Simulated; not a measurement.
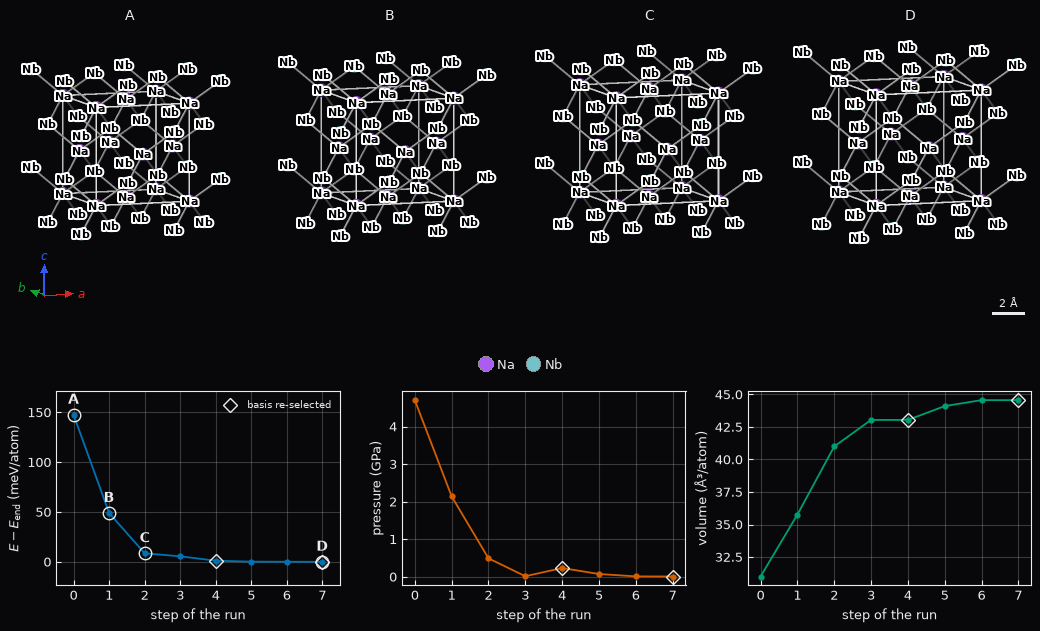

Frames of a relaxation of solid NaNb (a generated structure, set up in F-43m), marked on the history of the run. A ball-and-stick model of the conventional cell (4 times the calculation's cell), seen slightly off an axis. Lengths and directions refer to the drawn axes.

Theory: DFT PBE, scalar-relativistic, plane waves, PAW.

Input file:
```yaml
crystal:
  lattice:
    - [0.0, 3.1414274613, 3.1414274613]
    - [3.1414274613, 0.0, 3.1414274613]
    - [3.1414274613, 3.1414274613, 0.0]
  atoms:
    - { symbol: Na, position: [0.0, 0.0, 0.0], spin: 0.17 }
    - { symbol: Nb, position: [0.25, 0.25, 0.25], spin: 2.66 }
basis:
  ecutwfc: 420
kpoints:
  mp_grid: { grid: [16, 16, 16] }
hamiltonian:
  xc: pbe
scf:
  occupations: { method: gaussian, width: 0.1 }
output:
  forces: true
  stress: true
  eigenvalues: true
  populations: true
magnetization:
  spin_polarized: true
relax:
  adjacent_minimum: "off"
  f_tol: 0.01
  max_steps: 80
  cell: { stress_tol: 0.05 }
```

Run as
```bash
dft run input.yaml --threads 1 --pin off --max-ram 2560MiB --backend cpu --events-out ev --progress --plain --runs-dir out
```

### Describe the path.

No atom moves by more than 0.005 Å relative to the cell. The drawn cell changes as follows: a = b = c 6.283 → 7.091 Å (+12.9 %); the volume changes by +43.8 %. Near-neighbour distances that change, for instance: Na1–Nb2 2.721 → 3.070 Å. The space group stays F-43m (No. 216). After 5 accepted moves (7 points after the start) the energy has fallen by 148 meV per atom. All forces vanish by symmetry, so only the cell relaxes. The pressure goes from 4.70 to 0.01 GPa. At 2 points the geometry stayed and the basis and grid were re-selected for the new cell (energy shift of 4.4 meV per atom at most each time). The run took 4.6 min on 1 thread of Arm Neoverse V2 (shared host), peak memory 0.75 GiB. From step 0 to 1: volume +15.3 %, energy −98.6 meV per atom. From step 1 to 2: volume +14.7 %, energy −40.4 meV per atom. From step 2 to 7: volume +8.7 %, energy −8.6 meV per atom.
